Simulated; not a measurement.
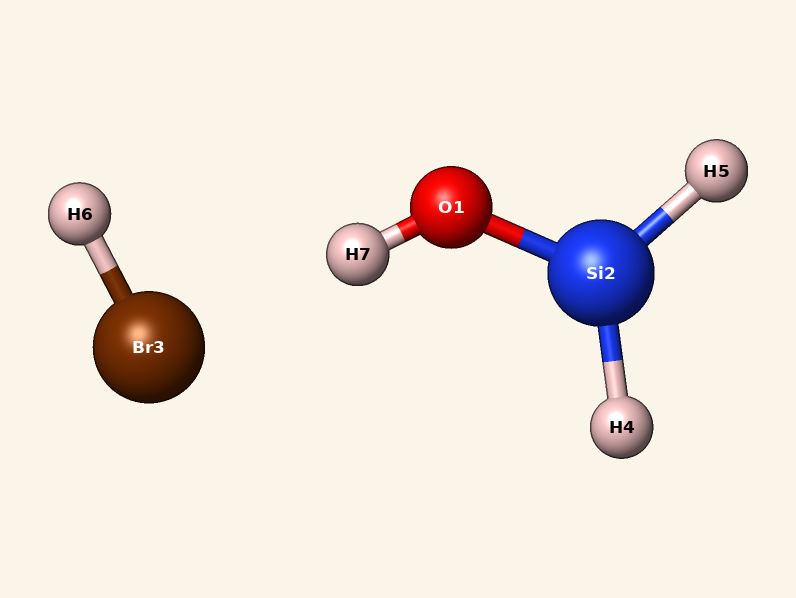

Numbered structure. Charge +1, singlet. Computed geometry: PBE0-D4/def2-TZVP optimisation. No frequency run is at hand to confirm it as a minimum.

Which atoms are bonded, and how long are the bonds?

```csv
bond,length (Å)
O1–Si2,1.558
O1–H7,0.997
Si2–H4,1.471
Si2–H5,1.466
Br3–H6,1.427
```

Run time: the PBE0-D4/def2-TZVP run behind this (7 atoms in its input) took 24 s on 2 threads of Arm Neoverse V1. The host was shared with other jobs. The program was a development build.
